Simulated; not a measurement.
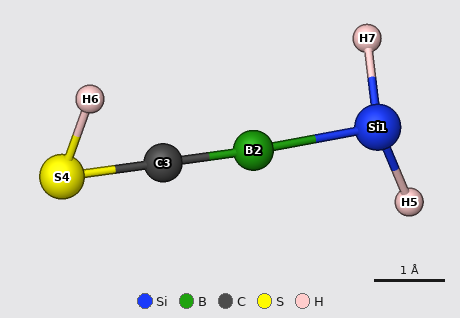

This is the input geometry for a relaxation of CH$_{3}$BSSi. The picture is a ball-and-stick view, seen at a tilt.



Method: RKS PBE-D4/def2-SVP.

The input:
```yaml
crystal:
  periodic: [false, false, false]
  atoms:
    - {symbol: Si, position_ang: [0.031365, -0.892181, 0.862840]}
    - {symbol: B, position_ang: [0.003939, 0.567228, -0.434565]}
    - {symbol: C, position_ang: [-0.033937, 1.563128, -1.409391]}
    - {symbol: S, position_ang: [-0.078591, 2.675842, -2.501054]}
    - {symbol: H, position_ang: [-0.973649, -0.723028, 1.944734]}
    - {symbol: H, position_ang: [0.992890, 1.941285, -2.903492]}
    - {symbol: H, position_ang: [-0.318818, -2.098430, 0.059883]}
basis:
  gaussian: {orbitals: def2-SVP}
hamiltonian: {xc: pbe, dispersion: d4}
relax: {f_tol: 0.03, max_steps: 250}
```

Run as
```bash
dft run in.yaml --threads 2 --pin off --events-out ev --progress --plain --max-ram 4352MiB
```

> Predict the outcome.

The energy falls by 138.9 kJ/mol in 13 accepted moves (14 points after the start). Largest force component: 5 eV/Å at the start, 0.0058 eV/Å at the end. The line search rejected the trial step at point 7 of the run, counted from 0. H6 moves most after the best rigid fit: 0.68 Å. By element the largest moves are H 0.68 Å, Si 0.45 Å, S 0.40 Å, B 0.17 Å, C 0.15 Å. Near-neighbour distances that change, for instance: Si1–B2 1.953 → 1.848 Å, C3–S4 1.559 → 1.641 Å, S4–H6 1.360 → 1.387 Å, B2–C3 1.394 → 1.372 Å. Among the angles between lasting bonds that change: C3–S4–H6 78.4° → 102.5°, B2–Si1–H7 104.1° → 124.1°, B2–Si1–H5 112.9° → 124.2°. The run took 12 s on 2 threads of Intel Xeon 6975P-C, with other jobs on the host.

Step by step:

| step | E − E(0), kJ/mol | largest force component, eV/Å | note |
| --- | --- | --- | --- |
| 0 | 0.00 | 5.0190 |  |
| 1 | -75.75 | 2.1923 |  |
| 2 | -117.93 | 0.6521 |  |
| 3 | -132.24 | 0.6424 |  |
| 4 | -134.75 | 0.5381 |  |
| 5 | -136.05 | 0.1965 |  |
| 6 | -136.70 | 0.4396 |  |
| 7 | -135.00 | 0.6447 | rejected |
| 8 | -138.47 | 0.0705 |  |
| 9 | -138.64 | 0.0353 |  |
| 10 | -138.66 | 0.0456 |  |
| 11 | -138.84 | 0.0390 |  |
| 12 | -138.86 | 0.0327 |  |
| 13 | -138.86 | 0.0421 |  |
| 14 | -138.88 | 0.0058 |  |

Final geometry:

```xyz
7

Si   -0.3900   -0.9195    0.7195
B    -0.1254    0.4694   -0.4697
C     0.0825    1.4828   -1.3709
S     0.2527    2.8141   -2.3150
H    -0.9925   -0.7587    2.0830
H     0.8259    2.2935   -3.4663
H    -0.0300   -2.3477    0.4383
```

The end point in the same view:

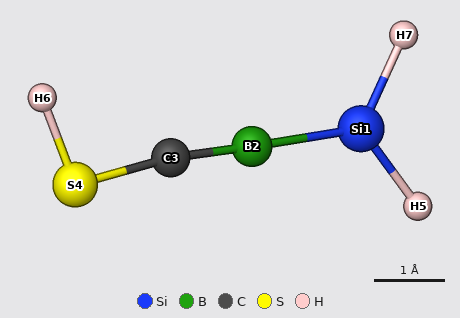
